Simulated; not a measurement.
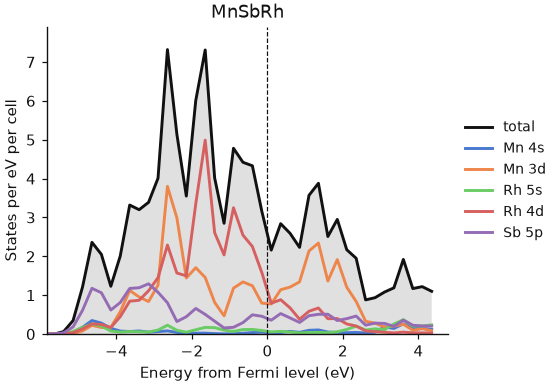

Describe the figure.

Density of states of MnSbRh (defect cell), 3 atoms in the cell. Level of theory: DFT with PBEsol, PAW plane waves, spin-orbit coupling, 5×5×5 k mesh, Fermi-Dirac smearing of 0.14 eV. Energies are counted from the Fermi level. The partial curves are projected on Löwdin-orthogonalised atomic shells.

It is a metal. The density of states at the Fermi level is about 2.7 per eV and cell (mean within 0.25 eV), or 0.89 per atom. By projected weight, the states within 0.3 eV of the Fermi level are Rh 4d (45 %), Mn 3d (30 %) and Sb 5p (15 %). Over the range shown, the centre of the Mn 3d weight lies 0.7 eV below the Fermi level, and about 55 % of the shell is filled.

The run is magnetic, with a net spin moment of 3.6 μB a cell, so time reversal doesn't pair the spinor levels. The atoms aren't at rest in this cell (largest force 1.1 eV/Å), so the relaxed material can differ.

Cost: the run behind this (3 atoms in its input) took 91 s of wall time on 2 threads (processor not recorded). The program was a development build.
